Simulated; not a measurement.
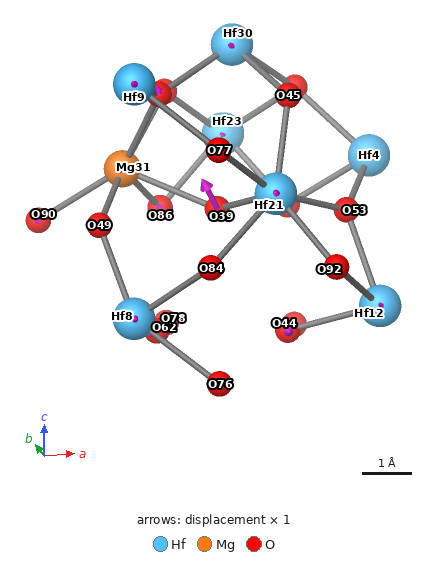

A relaxation of a defect cell of composition Hf30MgO64. The starting structure is drawn; purple arrows show the displacements, at their true length.

Style: ball-and-stick. Shown: the atoms within 4.2 Å of the atom that moves most (axes of the cell of the calculation (origin shifted)), slightly off an axis.

Theory: DFT, PBEsol, PAW, plane waves. Settings: plane-wave cutoff 420 eV; k-point mesh 1 × 1 × 1; mesh shifted by (0.25, 0.25, 0.25); collinear spin; atoms relaxed in a fixed cell; force threshold 0.03 eV/Å; at most 80 steps.

Atoms of which element are displaced furthest, and by how much?

Answer. Oxygen: up to 0.80 Å, against 0.16 Å for magnesium.

What happened in the run?

Answer. The energy falls by 2.031 eV per cell of the calculation in 8 geometry steps. Largest force component: 1.8 eV/Å at the start, 0.014 eV/Å at the end. An O atom moves most: 0.80 Å roughly along [−1 0 2]. Largest moves by element: O 0.80 Å, Mg 0.16 Å, Hf 0.11 Å. The lattice vectors keep their values. Some distances before and after: Mg–O 2.185 → 2.429 Å, Mg–O 2.177 → 1.989 Å, Hf–O 2.244 → 2.150 Å, Hf–O 2.189 → 2.106 Å. Among the angles between lasting bonds that change: Hf–O–Mg 128.9° → 165.1°, Hf–O–Hf 129.3° → 136.7°, Hf–O–Mg 105.4° → 100.5°.

The PBEsol relaxation behind this (95 atoms in its input) took 30 s (wall time) on one NVIDIA GB300 GPU, with 8 threads of Arm Neoverse V2. Command: `dft run in.yaml --threads 8 --pin off --max-ram 118750MiB --runs-dir r --events-out ev --progress --plain --backend cuda --devices 0,`. The host was shared, so the time is rough. The program was a development build.
